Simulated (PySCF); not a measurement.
```xyz
3
charge 0, multiplicity 1
Ge   -1.3391   -0.0256    0.3930
Cl   -0.1115    0.0729    2.1936
Cl   -0.9702    1.9622   -0.4267
```

Work out the structure from the coordinates.

The molecule is GeCl2. The point group is C2v. Coordination: 1 Ge bent.

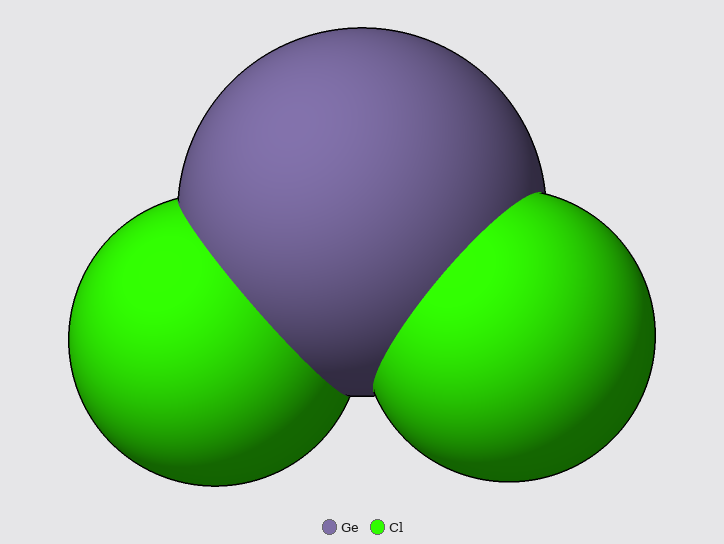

The picture comes from a calculation with PySCF.

The MP2/def2-QZVPP run behind this (3 atoms in its input) took 1.6 s of wall time on 4 threads of Intel Xeon Platinum 8559C. The host was shared with other jobs.
